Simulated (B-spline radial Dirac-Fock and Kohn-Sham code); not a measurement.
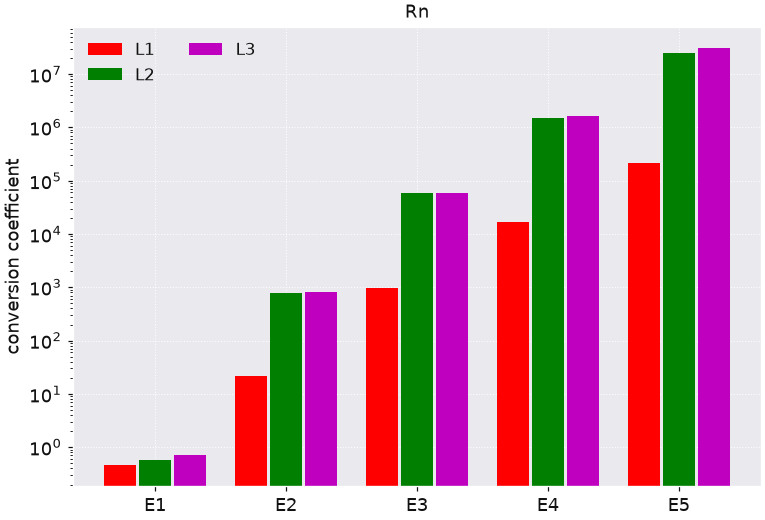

Internal conversion coefficients by shell for electric multipoles at a transition energy of 31.5 keV (K and L shells). It refers to radon (Z = 86). Computed with a radial B-spline solver: a Dirac–Hartree–Slater potential of the neutral atom, no hole, surface-current nucleus.

**Which of the shells shown converts most for E1?**

L3, with α = 0.723 out of 1.75 for those shown.
